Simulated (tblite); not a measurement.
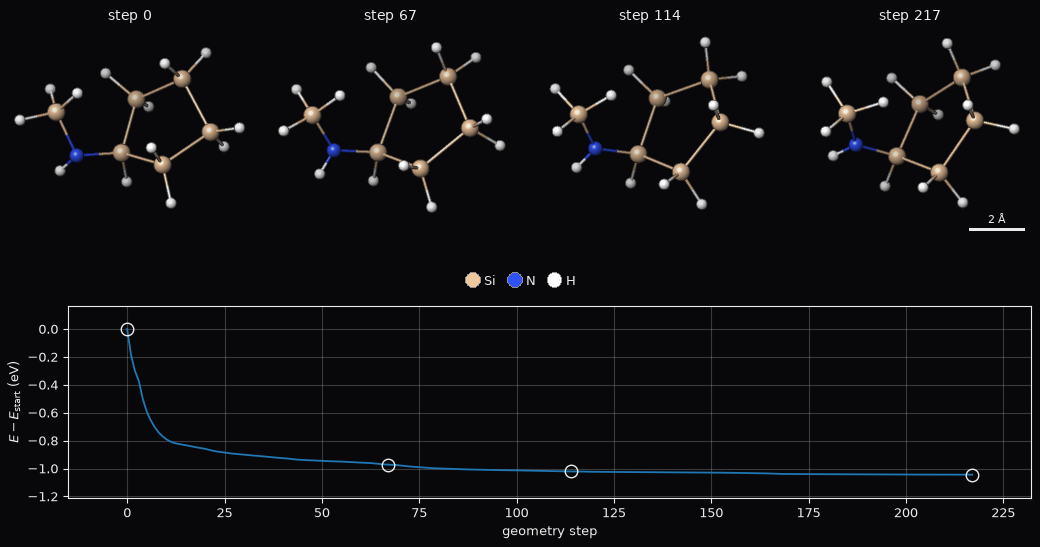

Frames of a relaxation of Si6NH13, marked on the history of the run. The picture is a ball-and-stick view, seen at a tilt.

All numbers below come from GFN2-xTB geometry optimisation, gas phase (tblite). 

Q: What happens along the run?

A: After 217 geometry steps the energy has fallen by 1.044 eV. The largest move after the best rigid fit is that of an H atom, 2.33 Å. By element the largest moves are H 2.33 Å, Si 1.05 Å, N 0.47 Å. Among the contacts that change: Si–Si 2.212 → 2.342 Å, Si–Si 2.245 → 2.337 Å, N–Si 1.794 → 1.721 Å, H–Si 1.444 → 1.473 Å. Bond angles that change, for instance: Si–N–Si 114.1° → 130.4°, H–Si–H 113.4° → 102.8°, Si–Si–H 105.6° → 115.6°. Among other motions, torsion angles change about Si–Si by about 65°, Si–Si by about 60°, Si–Si by about 55°. Cost: 5 s on 1 thread of Arm Neoverse N1, with other jobs on the host. From step 0 to 67: an H atom moves most (1.10 Å), energy −0.972 eV. From step 67 to 114: an H atom moves most (1.33 Å), energy −0.049 eV. From step 114 to 217: an H atom moves most (0.80 Å), energy −0.023 eV.
